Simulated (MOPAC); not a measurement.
# PM6 run of C6H12O (hexanal)

Aim: the vertical ionisation energy of C6H12O (hexanal) at PM6, from 2 runs. 

The calculation is run with MOPAC 23.2.5.

8 further runs of the same task are left out: 4 that didn't finish, 4 set aside as unsound or not needed.

**1. The system as given**

C6H12O has 19 atoms, charge 0, and is taken as a singlet. As SMILES, `CCCCCC=O`. Geometry: optimised at PM6. This is one conformer, not always the lowest.

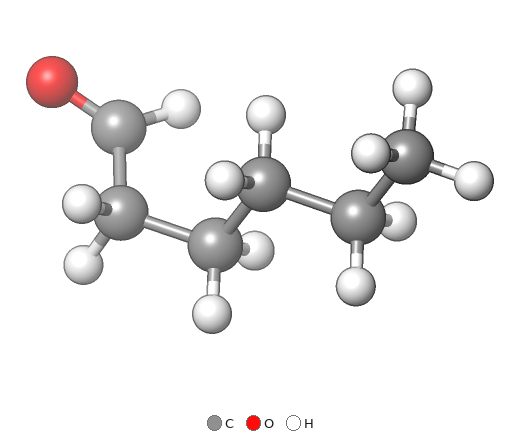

The structure, seen from a chosen angle (carbon grey, oxygen red, hydrogen white).

**2. Vibrational wavenumbers at PM6**

job.mop reads:

```
PM6 THERMO(200,600,200) FORCE AUX(PRECISION=6) THREADS=1
C6H12O

C      2.713322 +1    -0.876364 +1    -0.488674 +1
C      1.213132 +1    -1.119029 +1    -0.633710 +1
C      0.394865 +1    -0.103291 +1     0.175511 +1
C     -1.112207 +1    -0.349333 +1     0.024642 +1
C     -1.943952 +1     0.657920 +1     0.819391 +1
C     -1.886146 +1     2.057640 +1     0.255866 +1
O     -2.226238 +1     3.023814 +1     0.902080 +1
H      2.998768 +1     0.120959 +1    -0.842718 +1
H      3.037597 +1    -0.957238 +1     0.555329 +1
H      3.290519 +1    -1.606378 +1    -1.067628 +1
H      0.928723 +1    -1.067741 +1    -1.703096 +1
H      0.968383 +1    -2.148276 +1    -0.304819 +1
H      0.650243 +1     0.924368 +1    -0.146470 +1
H      0.681123 +1    -0.157689 +1     1.244155 +1
H     -1.397746 +1    -0.321343 +1    -1.045467 +1
H     -1.357666 +1    -1.374615 +1     0.369018 +1
H     -1.629013 +1     0.674350 +1     1.885157 +1
H     -3.007201 +1     0.336529 +1     0.856919 +1
H     -1.526181 +1     2.153180 +1    -0.780991 +1
```

Command:

```bash
$ mopac job.mop
```

job.out (excerpt; [...] marks lines left out):

```text
MOPAC v23.2.5
PM6 CALCULATION RESULTS
[...]
           Empirical Formula: C6 H12 O  =    19 atoms
      MOLECULAR POINT GROUP   :   C1
[...]
 DIPOLE           X         Y         Z       TOTAL
 POINT-CHG.    -0.398    -3.477    -0.567     3.546
 HYBRID         0.052     0.242    -0.137     0.283
 SUM           -0.346    -3.235    -0.704     3.329
          GRADIENT NORM =   0.05714
[...]
          ZERO POINT ENERGY      98.104 KCAL/MOL
[...]
 FREQUENCY            30.25         C  1 -- C  2         +11.3% (999.0%)      0.0%
[...]
 FREQUENCY            49.13         C  2 -- C  3         +19.3% (999.0%)      0.0%
[...]
 FREQUENCY          2740.02         C  4 -- H 16         +22.0% ( 46.2%)     97.5%
[...]
 FREQUENCY          2743.76         C  5 -- H 17         +44.0% ( 65.3%)     97.2%
[...]
 FREQUENCY          2753.81         C  3 -- H 13         +26.9% ( 51.0%)     96.0%
[...]
 FREQUENCY          2789.85         C  1 -- H  8         +33.3% ( 55.6%)     95.7%
[...]
   TEMP. (K)   PARTITION FUNCTION   H.O.F.    ENTHALPY  HEAT CAPACITY ENTROPY
                                   KCAL/MOL   CAL/MOLE    CAL/K/MOL  CAL/K/MOL
 298.00  VIB.     0.2150D+04                  4028.7080    25.1096    28.7676
         ROT.     0.3705D+06                   888.2803     2.9808    28.4622
         INT.     0.7967D+09                  4916.9883    28.0904    57.2298
         TRA.     0.9691D+27                  1480.4672     4.9680    39.7205
         TOT.                      -57.527    6397.4554    33.0584    96.9503
 200.00  VIB.     0.2105D+03                  1988.2847    16.9754    20.5723
         ROT.     0.2037D+06                   596.1613     2.9808    27.2735
[...]
           FORCE CONSTANT IN CARTESIAN COORDINATES (Millidynes/A)
    ATOM   CHEMICAL       X               Y               Z
   NUMBER   SYMBOL  FORCE CONSTANT  FORCE CONSTANT  FORCE CONSTANT
      1       C        7.204253        6.394258        6.296468
      2       C        7.489764        7.133976        6.463952
      3       C        7.323216        7.221187        6.445908
      4       C        7.264812        7.213978        6.493941
      5       C        6.195654        7.656640        6.861180
      6       C        3.178412       14.439186        6.746251
      7       O        0.455823       13.335855        1.022363
      8       H        1.228836        1.301189        2.862284
      9       H        1.228583        1.308420        2.854809
     10       H        1.202636        3.647548        0.529120
[...]
 * JOB ENDED NORMALLY *
[...]
```

Run time: 0.68 s. Hardware: 1 thread of Intel Xeon Platinum 8259CL at 2.50GHz (Skylake/Cascade Lake), shared host.

**3. The doublet cation: the energy at PM6**

run.mop reads:

```
DISP UHF DOUBLET CHARGE=1 1SCF PM6 AUX(PRECISION=9) THREADS=1
job C6H12O

C      2.713322 1    -0.876364 1    -0.488674 1
C      1.213132 1    -1.119029 1    -0.633710 1
C      0.394865 1    -0.103291 1     0.175511 1
C     -1.112207 1    -0.349333 1     0.024642 1
C     -1.943952 1     0.657920 1     0.819391 1
C     -1.886146 1     2.057640 1     0.255866 1
O     -2.226238 1     3.023814 1     0.902080 1
H      2.998768 1     0.120959 1    -0.842718 1
H      3.037597 1    -0.957238 1     0.555329 1
H      3.290519 1    -1.606378 1    -1.067628 1
H      0.928723 1    -1.067741 1    -1.703096 1
H      0.968383 1    -2.148276 1    -0.304819 1
H      0.650243 1     0.924368 1    -0.146470 1
H      0.681123 1    -0.157689 1     1.244155 1
H     -1.397746 1    -0.321343 1    -1.045467 1
H     -1.357666 1    -1.374615 1     0.369018 1
H     -1.629013 1     0.674350 1     1.885157 1
H     -3.007201 1     0.336529 1     0.856919 1
H     -1.526181 1     2.153180 1    -0.780991 1
```

Command:

```bash
$ mopac run.mop
```

run.out (excerpt; [...] marks lines left out):

```text
MOPAC v23.2.5
PM6 CALCULATION RESULTS
[...]
           Empirical Formula: C6 H12 O  =    19 atoms
      MOLECULAR POINT GROUP   :   C1
[...]
     SCF FIELD WAS ACHIEVED
[...]
                              SUM =        161.47201 KCAL/MOL = FINAL HEAT OF FORMATION
          TOTAL ENERGY            =      -1180.45606 EV
          ELECTRONIC ENERGY       =      -5228.78066 EV
          CORE-CORE REPULSION     =       4048.32461 EV
          COSMO AREA              =        160.30 SQUARE ANGSTROMS
          COSMO VOLUME            =        150.65 CUBIC ANGSTROMS
          IONIZATION POTENTIAL    =         14.594642 EV
          ALPHA SOMO LUMO (EV)    =        -14.595 -6.927
          BETA  SOMO LUMO (EV)    =        -14.595 -8.936
          NO. OF ALPHA ELECTRONS  =         21
          NO. OF BETA  ELECTRONS  =         20
          MOLECULAR WEIGHT        =        100.1602         POINT GROUP:  C1
[...]
              NET ATOMIC CHARGES AND DIPOLE CONTRIBUTIONS
  ATOM NO.   TYPE          CHARGE      No. of ELECS.   s-Pop       p-Pop
    1          C          -0.464229        4.4642     1.08216     3.38207
    2          C          -0.214278        4.2143     1.08060     3.13367
    3          C          -0.274234        4.2742     1.09077     3.18346
    4          C          -0.263312        4.2633     1.09298     3.17033
    5          C          -0.296844        4.2968     1.11653     3.18032
    6          C           0.221902        3.7781     1.19250     2.58560
    7          O           0.192889        5.8071     1.88117     3.92595
    8          H           0.151871        0.8481     0.84813
    9          H           0.157227        0.8428     0.84277
   10          H           0.167680        0.8323     0.83232
   11          H           0.134869        0.8651     0.86513
   12          H           0.142193        0.8578     0.85781
[...]
 DIPOLE           X         Y         Z       TOTAL
 POINT-CHG.    -5.810     4.183     0.532     7.179
 HYBRID        -0.397     0.804     0.236     0.927
 SUM           -6.207     4.986     0.768     7.999
[...]
                    (S**2)  =    0.794604
[...]
 * JOB ENDED NORMALLY *
[...]
```

It took 0.08 s on 1 thread of Intel Xeon Platinum 8259CL at 2.50GHz (Skylake/Cascade Lake), shared host.

**4. Summary of results**

Level: PM6.

| quantity | value |
| --- | --- |
| run 2, PM6: heat of formation | -57.5 kcal/mol |
| run 2, PM6: lowest harmonic wavenumber | 30 cm⁻¹ |
| run 2, PM6: highest harmonic wavenumber | 2790 cm⁻¹ |
| run 2, PM6: zero-point energy | 410.5 kJ/mol |
| doublet cation: total energy | -43.38096 Eh |
| doublet cation: HOMO energy (over α and β) | -14.60 eV |
| doublet cation: LUMO energy (over α and β) | -8.94 eV |
| doublet cation: heat of formation | 161.5 kcal/mol |
| doublet cation: ⟨S²⟩ | 0.795 |
| vertical ionisation energy (to the doublet cation) | 9.497 eV |

In words: The vertical ionisation energy comes to 9.50 eV (916 kJ/mol). All 51 modes (run 2, PM6) are real, so the shape is a minimum at this level.
